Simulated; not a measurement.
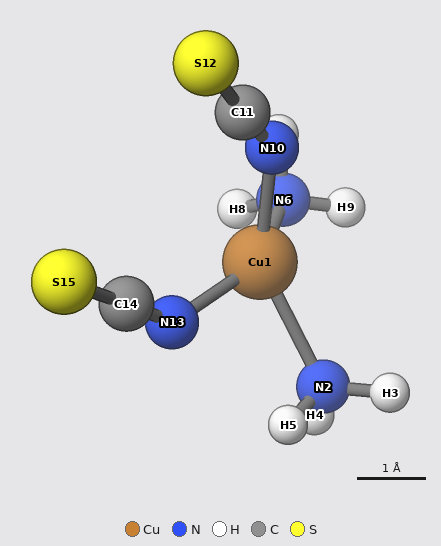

**Figure 1.** The input geometry of run 1 (ball-and-stick view, seen at a tilt; atoms are numbered from 1 in the order of the input). Sticks mark near contacts. Bond lengths as drawn: Cu–N 1.92 to 2.11 Å, C–N 1.20 Å, C–S 1.60 Å and H–N 1.02 Å.

## C2H6CuN4S2: one change and its effect

System: C2H6CuN4S2 (cis-Cu(NH3)2(NCS)2), multiplicity 2.
Method of run 1: UKS PBE0-D4/def2-TZVP.

The geometry comes from this level: r2SCAN-D4/def2-SVP. Text and figures count atoms from 1; the logs count them from 0 in places.

Input file, run 1:
```yaml
crystal:
  periodic: [false, false, false]
  atoms:
    - {symbol: Cu, position_ang: [0.135414, 0.151087, -0.006872]}
    - {symbol: N, position_ang: [2.171496, 0.189171, 0.548664]}
    - {symbol: H, position_ang: [2.403457, 0.440292, 1.512214]}
    - {symbol: H, position_ang: [2.823329, 0.695350, -0.054402]}
    - {symbol: H, position_ang: [2.374047, -0.808063, 0.433955]}
    - {symbol: N, position_ang: [-0.065790, 2.150437, -0.656320]}
    - {symbol: H, position_ang: [-1.076768, 2.246734, -0.526344]}
    - {symbol: H, position_ang: [0.140919, 2.368725, -1.633234]}
    - {symbol: H, position_ang: [0.375367, 2.877783, -0.089935]}
    - {symbol: N, position_ang: [-1.670126, 0.190940, 0.648134]}
    - {symbol: C, position_ang: [-2.557277, -0.603021, 0.806980]}
    - {symbol: S, position_ang: [-3.763812, -1.626522, 1.043944]}
    - {symbol: N, position_ang: [0.337325, -1.670524, -0.584237]}
    - {symbol: C, position_ang: [-0.364236, -2.642587, -0.658471]}
    - {symbol: S, position_ang: [-1.263354, -3.959820, -0.784078]}
basis:
  gaussian: {orbitals: def2-TZVP, initial_orbitals: start.molden}
magnetization: {spin_polarized: true, initial_magnetization: 1}
hamiltonian: {xc: pbe0, dispersion: d4}
scf: {omitted_lower_state_checks: [starts]}
output: {orbitals: {seedname: orbitals}}
```

Command:
```bash
dft run in.yaml --threads 4 --pin off --events-out ev --progress --plain --max-ram 6963MiB
```

Hardware: 4 threads of Arm Neoverse V2, 23 GiB of memory available, shared host.

Output (run 1):
```
Functional definition: PBE0
  parameter a = 0.25
  parameter kappa = 0.804
  parameter beta = 0.06672455060314922
  exchange = (1 - a)*pbe_x(kappa = kappa, mu = beta*pi^2/3) + a*exact_x
  correlation = pbe_c(beta = beta)
these checks for a lower state are left out or cut short: starts
2328 factors; their error is unknown
mean field evaluation 1: about -74418.7671 eV, gradient 1.5e2 eV
mean field evaluation 2: about -74424.9480 eV, gradient 6.5e0 eV
mean field evaluation 4: about -74425.2989 eV, gradient 4.5e-1 eV
mean field evaluation 8: about -74425.3025 eV, gradient 2.2e-5 eV
mean field -74425.30251164 eV, -2735.0794200209 hartree, gradient 2.2e-5 eV, S^2 0.760632; 0 other end points of the search recorded, 0 dependent functions left out
reference -74425.30255086 eV, -2735.0794214621 hartree; 54, 53 occupied and 287, 288 virtual orbitals, 2328 factors
Total energy: -74425.72763341 eV, -2735.0950429578 hartree
Checks for a lower state left out: starts
```

For run 2 the input was changed thus:
```diff
-  gaussian: {orbitals: def2-TZVP, initial_orbitals: start.molden}
+  gaussian: {orbitals: def2-SVP, initial_orbitals: start.molden}
```

How does run 2 compare with run 1?

The total energy of run 2 is 534.1 kcal/mol higher, which measures the change of settings and not a stability. The HOMO goes from −5.90 to −5.71 eV. The LUMO goes from −3.42 to −3.28 eV. The basis functions go from 341 to 181. On the same kind of shared host run 2 took about 0.22 times as long.

Output (run 2):
```
Functional definition: PBE0
  parameter a = 0.25
  parameter kappa = 0.804
  parameter beta = 0.06672455060314922
  exchange = (1 - a)*pbe_x(kappa = kappa, mu = beta*pi^2/3) + a*exact_x
  correlation = pbe_c(beta = beta)
these checks for a lower state are left out or cut short: starts
1844 factors; integrals over basis functions are off by at most 1.1e-3 eV
mean field evaluation 1: about -74401.4045 eV, gradient 8.5e0 eV
mean field evaluation 2: about -74401.7029 eV, gradient 3.0e-1 eV
mean field evaluation 4: about -74402.1429 eV, gradient 3.7e-3 eV
mean field -74402.14287458 eV, -2734.2283190571 hartree, gradient 6.0e-5 eV, S^2 0.759363; 0 other end points of the search recorded, 0 dependent functions left out
reference -74402.14291922 eV, -2734.2283206977 hartree; 54, 53 occupied and 127, 128 virtual orbitals, 1844 factors
Total energy: -74402.56800178 eV, -2734.2439421934 hartree
Checks for a lower state left out: starts
```

The two runs side by side:

```tsv
quantity	run 1	run 2
outcome	converged	converged
total energy (hartree)	−2735.095043	−2734.243942
HOMO (eV)	−5.90	−5.71
LUMO (eV)	−3.42	−3.28
⟨S²⟩	0.761	0.759
basis functions	341	181
wall time (shared host)	41 s	9 s
```
